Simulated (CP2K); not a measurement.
# Core excitations of pyrazole at the N K edge

Pyrazole (C₃H₄N₂) as a free molecule: its N 1s excitations, computed by linear-response time-dependent DFT in CP2K (PBE with 45 % exact exchange, aug-cc-pVDZ basis) at a relaxed geometry; the core level is corrected by the GW2X method. Each line is drawn as a Gaussian of 0.5 eV full width. Dashed lines mark the ionisation thresholds.

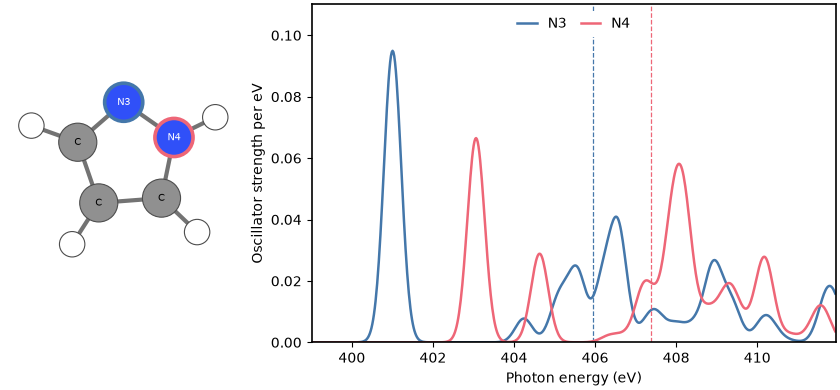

The first maxima lie at 401.0 eV for N3 (bonded to C and N) and 403.1 eV for N4 (bonded to C, N and H). The level of N4 is the deepest: its ionisation energy, 407.4 eV, exceeds that of N3 by 1.4 eV. N 1s lines computed in this way usually lie within about 1 eV of measured ones; vibrations are left out. Lines above the threshold stand for a continuum and depend on the basis set.

Cost of the run (CP2K, core-level spectrum, PBEh(45%), all-electron, C3H4N2, 9 atoms, basis aug-cc-pVDZ): 12 s of wall time on 4 threads of Arm Neoverse V2, shared host.
